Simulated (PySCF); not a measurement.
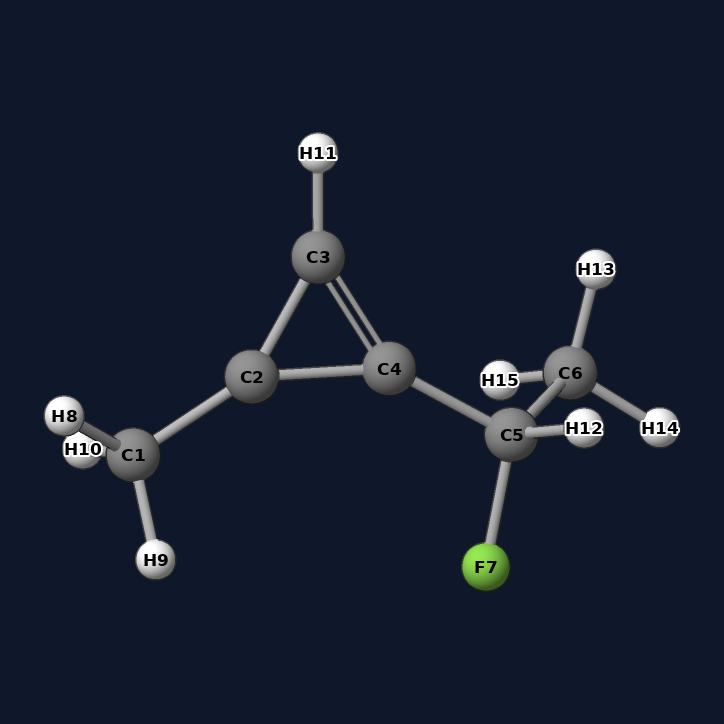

The questions are on isotropic NMR shieldings of the C atoms. State: charge +1, singlet. Geometry: an end point of a reaction path computed with GFN2-xTB. Method: GIAO PBE0/pcSseg-1 NMR shielding, non-relativistic, gas phase (PySCF 2.14.0).

**Which C atom is the most shielded (lowest chemical shift)?**

C1 (171.8 ppm).

**Which C atom is the least shielded (highest chemical shift)?**

C4 (−9.3 ppm).

**How wide is the range of C shifts?**

181.1 ppm.

Give the isotropic NMR shieldings of the C atoms atom by atom.

```
atom  σ (ppm)
  C1    171.8
  C2     −6.1
  C3     15.4
  C4     −9.3
  C5     96.2
  C6    164.8
```

Cost: the PBE0/pcSseg-1 NMR shielding run behind this (15 atoms in its input) took 49 s of wall time on one thread (processor not recorded).
